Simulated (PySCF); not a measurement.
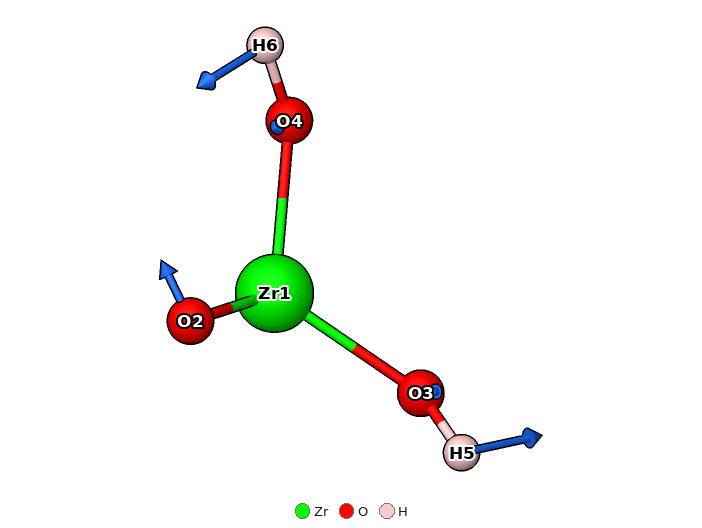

The arrows show one normal mode. The species is neutral and a spin singlet. Harmonic vibrations computed with RKS-based PBE0, Zr def2-TZVP with ECP28, O def2-TZVP, H def2-TZVP; scalar-relativistic core potentials; density fitting (PySCF 2.14.0) at a stationary point of the same level.

Q: Describe the motion.

A: Mostly angle bending.

Q: At what wavenumber does it lie?

A: 201 cm⁻¹, symmetry a'' in Cs, infrared intensity 23 km/mol; it is mode 3 of 12 counted from the lowest.

The search tried a few shapes and spins; others may lie lower.

Timing: the PySCF run behind this (6 atoms in its input) took 96 s on 4 threads of Arm Neoverse V1. The host was shared with other jobs, which can slow a run.
